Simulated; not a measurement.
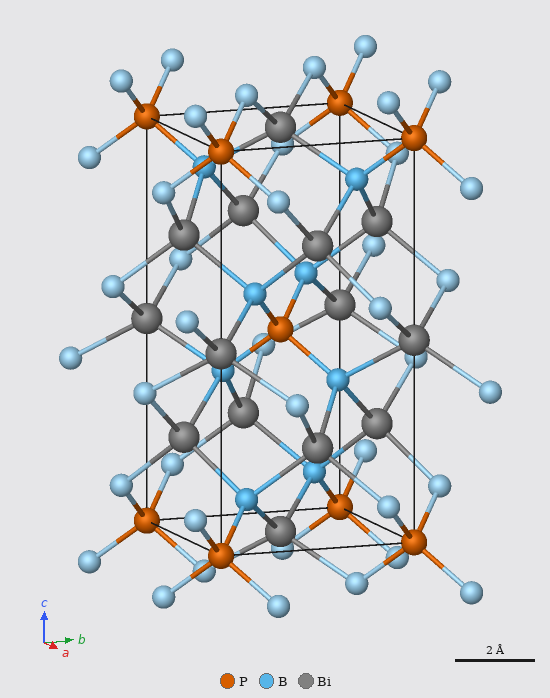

The figure gives a ball-and-stick picture of the atoms, viewed slightly off an axis. The parallelepiped is the conventional unit cell. Atoms outside the box are added where they are bonded to one inside, in fainter colours.

Bi₃B₄P, space group I-42m (No. 121), a = 5.243 Å, b = 5.243 Å, c = 10.424 Å, α = 90.00°, β = 90.00°, γ = 90.00°. The initial geometry was a structure type filled with these elements by a generator (whether the compound takes this form wasn't checked). Earlier steps of the study, as a rule a relaxation of our own, may have changed the cell and positions, so they can lie some per cent off the listed ones. It was the input of a calculation with the program.

This one geometry was computed with an electronic-structure code (DFT, plane waves, PAW) at five levels of theory: PBE with spin-orbit coupling, HSE06, PBE0, PBE and r2SCAN. It was relaxed beforehand with r2SCAN.

**Which level gives the highest pressure at this volume, and what does that say about its equilibrium volume?**

Highest: PBE with spin-orbit coupling (1.1 GPa) and PBE (1.3 GPa), which points to the largest equilibrium volume. Lowest, with the smallest volume: HSE06 (-1.8 GPa) and PBE0 (-2.0 GPa). Levels within 0.5 GPa of each other can't be told apart.

**How does the band gap change with the level of theory?**

PBE with spin-orbit coupling: a gap of 0.30 eV, indirect; PBE: a gap of 0.47 eV, indirect; r2SCAN: a gap of 0.61 eV, indirect; HSE06: a gap of 0.98 eV, indirect; PBE0: a gap of 1.61 eV, indirect.

**Collect the results in a table.**

| level | cutoff (eV) | k-mesh of the run's cell | gap (eV) | pressure (GPa) |
| --- | --- | --- | --- | --- |
| PBE with spin-orbit coupling | 420 | 8×8×8 | 0.30 | 1.1 |
| HSE06 | 420 | 4×4×4 | 0.98 | -1.8 |
| PBE0 | 420 | 4×4×4 | 1.61 | -2.0 |
| PBE | 420 | 8×8×8 | 0.47 | 1.3 |
| r2SCAN | 500 | 8×8×8 | 0.61 | 0.0 |

Gaps are taken on the k-mesh, the band path or extra points of each run.

Run times: 5 timed runs behind this (inputs of 8 atoms) needed 7.7 to 52 s of wall time each (median 23 s), on 2 threads of AMD EPYC 7R13 (Zen 3), plus one NVIDIA H100 GPU for 3 of the runs. Of these: PBE band structure, 20 s on 2 threads; r2SCAN single point, 23 s on 2 threads; PBE0 single point, 48 s on one NVIDIA H100 GPU, with 2 threads; HSE06 single point, 52 s on one NVIDIA H100 GPU, with 2 threads. Each time covers all that its run computed. The hosts were shared, and the program was a development build.
